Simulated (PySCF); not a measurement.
# 3-bromofuran: NMR shifts, electronic excitations and K edges in gas and solvents, part 2 of 2

PySCF 2.14.0. Atoms count from 0. The steps go on from the part before.

### 6 Ultraviolet spectrum: CAM-B3LYP/def2-SVPD in dichloromethane

Job settings and geometry (Å):

```
{"job": {"kind": "uv", "xc": "CAM-B3LYP", "basis": "def2-SVPD", "solvent": "dichloromethane", "nstates": 6, "ntriplets": 0}, "charge": 0, "multiplicity": 1}
Br     2.230732     0.322138    -0.026811
C      0.461278    -0.238887    -0.177309
C     -0.695372     0.599074    -0.245859
C     -1.747060    -0.260434    -0.348752
O     -1.321304    -1.538792    -0.348304
C      0.021277    -1.528730    -0.244053
H     -0.724165     1.685275    -0.220883
H     -2.820794    -0.111235    -0.427926
H      0.529343    -2.488365    -0.229536
```

Level: TDDFT CAM-B3LYP/def2-SVPD, vertical, IEF-PCM dichloromethane (non-equilibrium linear response), core orbitals frozen in the response.

Log:

```text
coarse grid: 40648 points
cycle   1  E = -2803.0872762848  dE =  2.092e-01  |g| = 4.293e-01  |ddm| = 5.579e+00
cycle   2  E = -2803.0841975670  dE =  3.079e-03  |g| = 4.874e-01  |ddm| = 1.244e+00
cycle   3  E = -2803.1260974931  dE = -4.190e-02  |g| = 7.681e-02  |ddm| = 5.872e-01
cycle   4  E = -2803.1270906672  dE = -9.932e-04  |g| = 2.924e-02  |ddm| = 1.161e-01
cycle   5  E = -2803.1272834590  dE = -1.928e-04  |g| = 7.553e-03  |ddm| = 5.588e-02
cycle   6  E = -2803.1272983701  dE = -1.491e-05  |g| = 1.664e-03  |ddm| = 1.784e-02
cycle   7  E = -2803.1272989958  dE = -6.257e-07  |g| = 5.585e-04  |ddm| = 3.846e-03
final grid: 85232 points
cycle   8  E = -2803.1272791764  dE = -1.984e-08  |g| = 6.388e-04  |ddm| = 4.309e-03
cycle   9  E = -2803.1272791408  dE =  3.555e-08  |g| = 7.494e-04  |ddm| = 2.435e-03
cycle  10  E = -2803.1272792736  dE = -1.327e-07  |g| = 3.588e-05  |ddm| = 1.355e-03
cycle  11  E = -2803.1272792739  dE = -3.315e-10  |g| = 1.839e-05  |ddm| = 8.120e-05
converged SCF energy = -2803.1272792739

Static polarisability (au): isotropic 88.242, principal 60.746 90.099 113.882

Singlet excitations
state   eV       nm        f      main configurations
  1   5.6638    218.9   0.00025   H->L 0.77
  2   6.0266    205.7   0.12411   H->L+1 0.97
  3   6.6279    187.1   0.01263   H->L+2 0.79, H-1->L 0.14
  4   6.7463    183.8   0.01988   H-1->L+1 0.61, H->L+3 0.24, H->L+8 0.09
  5   6.8973    179.8   0.00076   H-1->L 0.55, H->L 0.10, H->L+2 0.09
  6   6.9085    179.5   0.00191   H-2->L 0.86
```

It took 50 s on 1 thread, shared host.

Key values: HOMO -8.10 eV, LUMO 0.90 eV; lowest singlet 5.66 eV.

### 7 Ultraviolet spectrum: CAM-B3LYP/def2-SVPD in tetrahydrofuran

Same as in step 6 but for these lines:

```diff
@@ -1,2 +1,2 @@
-{"job": {"kind": "uv", "xc": "CAM-B3LYP", "basis": "def2-SVPD", "solvent": "dichloromethane", "nstates": 6, "ntriplets": 0}, "charge": 0, "multiplicity": 1}
+{"job": {"kind": "uv", "xc": "CAM-B3LYP", "basis": "def2-SVPD", "solvent": "tetrahydrofuran", "nstates": 6, "ntriplets": 0}, "charge": 0, "multiplicity": 1}
 Br     2.230732     0.322138    -0.026811
```

Method: TDDFT CAM-B3LYP/def2-SVPD, vertical, IEF-PCM tetrahydrofuran (non-equilibrium linear response), core orbitals frozen in the response.

Log:

```text
coarse grid: 40648 points
cycle   1  E = -2803.0870869010  dE =  2.094e-01  |g| = 4.295e-01  |ddm| = 5.579e+00
cycle   2  E = -2803.0839161556  dE =  3.171e-03  |g| = 4.880e-01  |ddm| = 1.246e+00
cycle   3  E = -2803.1259241473  dE = -4.201e-02  |g| = 7.707e-02  |ddm| = 5.869e-01
cycle   4  E = -2803.1269234351  dE = -9.993e-04  |g| = 2.942e-02  |ddm| = 1.170e-01
cycle   5  E = -2803.1271189843  dE = -1.955e-04  |g| = 7.587e-03  |ddm| = 5.627e-02
cycle   6  E = -2803.1271340096  dE = -1.503e-05  |g| = 1.679e-03  |ddm| = 1.796e-02
cycle   7  E = -2803.1271346454  dE = -6.358e-07  |g| = 5.629e-04  |ddm| = 3.879e-03
final grid: 85232 points
cycle   8  E = -2803.1271148211  dE = -1.921e-08  |g| = 6.454e-04  |ddm| = 4.314e-03
cycle   9  E = -2803.1271147844  dE =  3.672e-08  |g| = 7.583e-04  |ddm| = 2.457e-03
cycle  10  E = -2803.1271149201  dE = -1.357e-07  |g| = 3.609e-05  |ddm| = 1.367e-03
cycle  11  E = -2803.1271149204  dE = -3.529e-10  |g| = 1.853e-05  |ddm| = 8.180e-05
converged SCF energy = -2803.1271149204

Static polarisability (au): isotropic 87.298, principal 59.953 89.045 112.894

Singlet excitations
state   eV       nm        f      main configurations
  1   5.6634    218.9   0.00025   H->L 0.77
  2   6.0292    205.6   0.12282   H->L+1 0.97
  3   6.6297    187.0   0.01252   H->L+2 0.79, H-1->L 0.14
  4   6.7454    183.8   0.01993   H-1->L+1 0.61, H->L+3 0.24, H->L+8 0.09
  5   6.8982    179.7   0.00077   H-1->L 0.55, H->L+2 0.10, H->L 0.09
  6   6.9062    179.5   0.00187   H-2->L 0.86
```

Run time: 51 s. Hardware: 1 thread, shared host.

In short: HOMO -8.10 eV, LUMO 0.90 eV; lowest singlet 5.66 eV.

### 8 K-edge absorption: BHandHLYP/def2-SVPD+aug-pcX-1+pcseg-1

Same as in step 7 but for these lines:

```diff
@@ -1,2 +1,2 @@
-{"job": {"kind": "uv", "xc": "CAM-B3LYP", "basis": "def2-SVPD", "solvent": "tetrahydrofuran", "nstates": 6, "ntriplets": 0}, "charge": 0, "multiplicity": 1}
+{"job": {"kind": "xas", "xc": "BHandHLYP", "basis": {"default": "aug-pcX-1", "H": "pcseg-1", "Br": "def2-SVPD"}}, "charge": 0, "multiplicity": 1}
 Br     2.230732     0.322138    -0.026811
```

With the program's defaults for keys left out, this is: core-valence-separated TDA BHandHLYP/aug-pcX-1 H:pcseg-1 Br:def2-SVPD, K edges, non-relativistic, gas phase.

Log:

```text
coarse grid: 40648 points
cycle   1  E = -2803.0510785803  dE =  2.817e-01  |g| = 4.175e-01  |ddm| = 4.688e+00
cycle   2  E = -2803.0591151316  dE = -8.037e-03  |g| = 4.150e-01  |ddm| = 8.859e-01
cycle   3  E = -2803.0879948992  dE = -2.888e-02  |g| = 8.721e-02  |ddm| = 4.012e-01
cycle   4  E = -2803.0891708835  dE = -1.176e-03  |g| = 3.831e-02  |ddm| = 1.205e-01
cycle   5  E = -2803.0895149589  dE = -3.441e-04  |g| = 7.769e-03  |ddm| = 5.307e-02
cycle   6  E = -2803.0895300729  dE = -1.511e-05  |g| = 1.638e-03  |ddm| = 1.464e-02
cycle   7  E = -2803.0895306765  dE = -6.036e-07  |g| = 5.857e-04  |ddm| = 2.787e-03
final grid: 85232 points
cycle   8  E = -2803.0895244225  dE = -1.213e-08  |g| = 6.865e-04  |ddm| = 2.989e-03
cycle   9  E = -2803.0895243854  dE =  3.703e-08  |g| = 7.842e-04  |ddm| = 1.627e-03
cycle  10  E = -2803.0895245258  dE = -1.404e-07  |g| = 5.757e-05  |ddm| = 9.015e-04
cycle  11  E = -2803.0895245266  dE = -7.799e-10  |g| = 2.055e-05  |ddm| = 7.309e-05
converged SCF energy = -2803.0895245266

C K edge
   eV          f      from atoms
  283.765   0.05424   C2
  284.403   0.05909   C3
  284.461   0.06417   C5
  284.787   0.06290   C1
  284.795   0.05326   C1
  286.021   0.01711   C2
  286.282   0.00620   C2
  286.744   0.00234   C2
  287.244   0.02455   C5
  287.390   0.02225   C3
  287.432   0.00621   C1
  287.445   0.00071   C2
  287.613   0.00271   C2
  287.789   0.00488   C2
  288.049   0.00467   C5
  288.125   0.00198   C2
  288.184   0.01528   C3
  288.225   0.00135   C2
  288.235   0.00006   C1
  288.439   0.00063   C2

O K edge
   eV          f      from atoms
  532.856   0.03295   O4
  535.674   0.00364   O4
  536.345   0.01342   O4
  536.639   0.01115   O4
  536.680   0.00001   O4
  536.939   0.00116   O4
  537.107   0.00748   O4
  537.350   0.02296   O4
```

Run time: 44 s. Hardware: 1 thread, shared host.

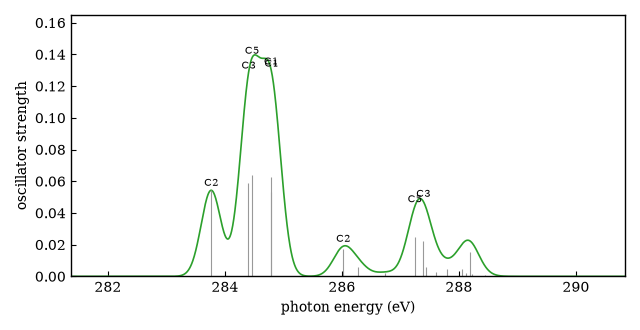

The C K edge. Lines are broadened to a width of 0.40 eV (Gaussian).

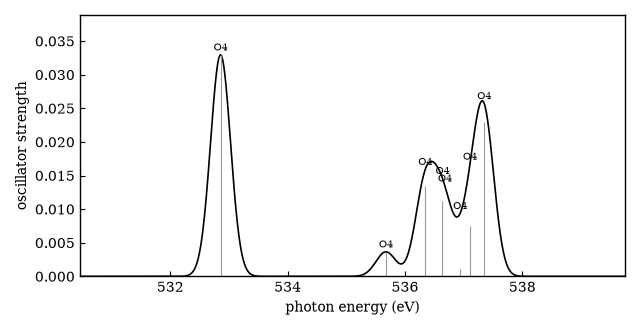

The O K edge. Lines are broadened to a width of 0.40 eV (Gaussian).

### 9 Run by run: NMR shifts

Shifts (ppm) of some atoms, chosen among heavy atoms and hydrogens apart, with basis size and wall time:

```csv
run,C3,C5,C2,C1,H8,H7,O4,functions,time
PBE0/pcSseg-1 in dichloromethane,149.2,148.1,121.0,120.1,7.65,7.65,315.2,141,38 s
PBE0/pcSseg-1 in tetrahydrofuran,149.1,148.0,120.9,120.1,7.64,7.64,315.0,141,31 s
```

The continuum's effect on the ground state:

```csv
solvent,ε,polarisation energy (Eh),μ (D)
tetrahydrofuran,7.43,-0.0048,1.33
dichloromethane,8.93,-0.0050,1.34
```

### 10 Run by run: electronic excitations

Excitations and ground-state properties, with basis size and wall time:

```csv
run,lowest singlet (eV),brightest (eV),f,gap (eV),α (Å³),μ (D),functions,time
CAM-B3LYP/def2-SVPD,5.67,6.10,0.088,9.01,10.03,1.09,168,60 s
CAM-B3LYP/def2-SVPD in dichloromethane,5.66,6.03,0.124,8.99,13.08,1.35,168,50 s
CAM-B3LYP/def2-SVPD in tetrahydrofuran,5.66,6.03,0.123,8.99,12.94,1.34,168,51 s
```

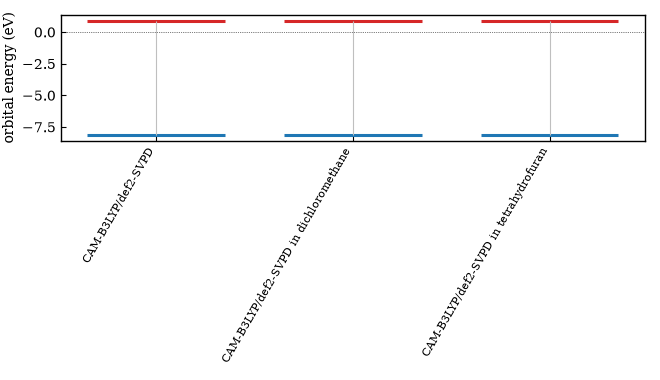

HOMO (blue) and LUMO (red) run by run.

The continuum's effect on the ground state:

```csv
solvent,ε,polarisation energy (Eh),μ (D)
tetrahydrofuran,7.43,-0.0045,1.34
dichloromethane,8.93,-0.0047,1.35
```

### 11 Outcome

The summary covers parts 1 to 2.

| quantity | value |
| --- | --- |
| point group | Cs |
| rotational constants (main isotopes) | 9.38, 1.27, 1.12 GHz |
| 13C shifts against TMS (PBE0/pcSseg-1, dichloromethane) | 149.2, 148.1, 121.0, 120.1 ppm |
| 1H shifts against TMS (PBE0/pcSseg-1, dichloromethane) | 7.65, 7.65, 6.81 ppm |
| 17O shifts against H2O (PBE0/pcSseg-1, dichloromethane) | 315.2 ppm |
| shieldings of Br (PBE0/pcSseg-1, dichloromethane) | Br0 2301.9 ppm |
| lowest singlet (CAM-B3LYP/def2-SVPD) | 5.67 eV (219 nm), f = 0.000 |
| brightest single state of those computed | state 2, 6.10 eV, f = 0.088 |
| C K edge | first line 283.76 eV, strongest 284.46 eV (f = 0.064) |
| O K edge | first line 532.86 eV, strongest 532.86 eV (f = 0.033) |
| range of the shift of O4 | 315.0 to 315.2 ppm |
| range of the lowest singlet | 5.66 to 5.67 eV |

In words: Over 4 steps the energy fell by 0.025 eV; of the close pairs, C2–H6 changed most, 1.070 to 1.087 Å. No frequency check was run at this level, so the end point may be a saddle. At PBE0/pcSseg-1: The largest span, 1118 ppm, is at Br0, where the paramagnetic term is -819 ppm. NICS(1)zz of -25 ppm above the planar ring from C1 marks a diatropic (aromatic) ring current. The lowest singlet, at 5.67 eV, is HOMO→LUMO+1 0.79 and is dark; of the 6 states computed, the strongest absorption comes from state 2 at 6.10 eV. At the C edge the strongest single line lifts a 1s electron of C5 into several orbitals, led by LUMO+1 (weight 0.64), 0.7 eV above the first line. At the O edge the strongest single line lifts a 1s electron of O4 into LUMO+1 (weight 0.84), and it is the first line. Absolute edge energies from this method are off by several eV; spacings are better. The continuum holds electrostatics alone: no hydrogen bonds to the solvent, and the gas-phase geometry is kept. Spin-orbit coupling is left out, which matters for shieldings and couplings at and beside the heavy atoms.
